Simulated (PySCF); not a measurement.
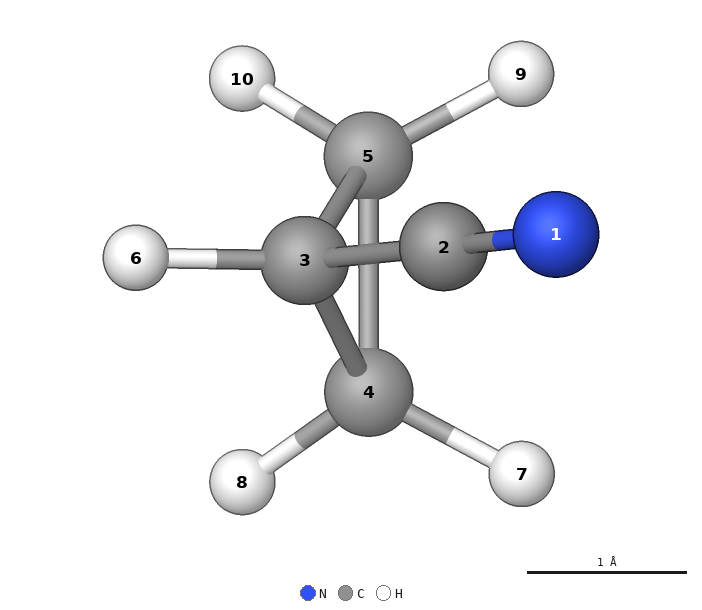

The view is orthographic, and the bar gives the scale. The computed structure is the end point of a PBE0-D3(BJ)/def2-SVP optimisation. No frequency run is at hand to confirm it as a minimum.

Give an XYZ file in the frame of the picture: x to the right, y up, z towards the viewer, origin at the mean of the atomic positions.

```xyz
10
C4H5N
N    1.17   0.20   2.56
C    0.46   0.12   1.64
C   -0.41   0.03   0.51
C   -0.01  -0.80  -0.69
C   -0.01   0.69  -0.79
H   -1.48   0.05   0.77
H    0.95  -1.31  -0.64
H   -0.81  -1.36  -1.18
H    0.95   1.21  -0.81
H   -0.81   1.18  -1.36
```

The PBE0-D3(BJ)/def2-SVP geometry optimisation behind this (10 atoms in its input) took 12 s of wall time on one thread (processor not recorded).
